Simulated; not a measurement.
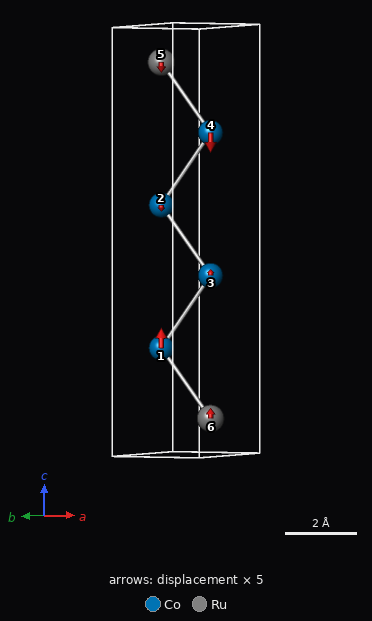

This is a relaxation of solid Co₂Ru (a generated structure, set up in P-3m1) (coarse preliminary run). The starting structure is drawn; red arrows show the displacements (the part carried along by the change of the cell is left out), 5 times their true length.

The picture is a ball-and-stick view of the cell of the calculation, seen from a free direction.

These are results of DFT PBE, scalar-relativistic, plane waves, PAW, not measurements. Settings: plane-wave cutoff 420 eV; k-point mesh 6 × 6 × 2; occupations gaussian; smearing width 0.1 eV; collinear spin; cell and atoms relaxed; force threshold 0.04 eV/Å; at most 70 steps.

**Which element moves most?**

Cobalt: up to 0.12 Å, against 0.06 Å for ruthenium.

**What happened in the run?**

The largest moves relative to the cell, 0.12 Å, are those of Co1 and Co4. Co1 goes along +c. Largest moves by element: Co 0.12 Å, Ru 0.06 Å. The volume changes by +5.4 %, with a = b 2.542 → 2.611 Å (+2.7 %), c 12.253 → 12.245 Å (−0.1 %). Near-neighbour distances that change, for instance: Ru5–Ru6 2.515 → 2.637 Å, Ru5–Ru5 2.542 → 2.611 Å, Co1–Co1 2.542 → 2.611 Å, Co1–Ru6 2.515 → 2.583 Å. The space group stays P-3m1 (No. 164). Over 3 accepted moves (4 points after the start) the energy falls by 68.0 meV per atom. Largest force component: 1.2 eV/Å at the start, 0.011 eV/Å at the end. The pressure goes from 18.09 to 0.12 GPa. At 1 point the geometry stayed and the basis and grid were re-selected for the new cell (energy shift of 0.8 meV per atom at most each time). The program noted that the starting moments weren't kept. The run may lie on a higher electronic state than the lowest, so the end point isn't shown to be the ground-state structure.

Limits of the set-up: the k-point mesh is coarse for a cell with partly filled bands.

The PBE cell relaxation behind this (6 atoms in its input) took 74 s on 4 threads of Arm Neoverse V1, with a peak memory of 0.82 GiB. Command: `dft run input.yaml --threads 4 --pin off --max-ram 8192MiB --backend cpu --events-out ev --progress --plain --runs-dir out`. The host was shared with other jobs. The program was a development build.
